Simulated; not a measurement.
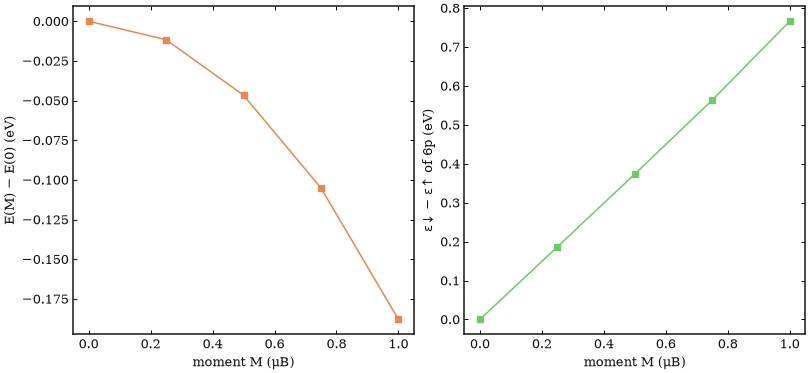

For Pb⁺ in [Xe] 4f14 5d10 6s2 6p1, the spin moment of the 6p shell is fixed at a series of values. Level of theory: scalar-relativistic Kohn-Sham, PBE, spin-polarised, spherical densities, point nucleus. Computed with the in-house radial solver. The plot shows the energy and the exchange splitting.

> Describe both curves.

The energy falls with the moment, to −0.188 eV at M = 1 μB, the largest moment run; with one electron or hole in the shell the exact energy would hardly depend on M, so most of the fall is the functional's fractional-spin error. A fit E = −I M²/4 gives an exchange integral I of about 0.75 eV, and the exchange splitting grows nearly in proportion to M, to 0.766 eV (0.77 eV per μB).

Run times: 5 timed runs behind this took 0.35 to 0.36 s of wall time each (median 0.35 s), on one thread (processor not recorded).
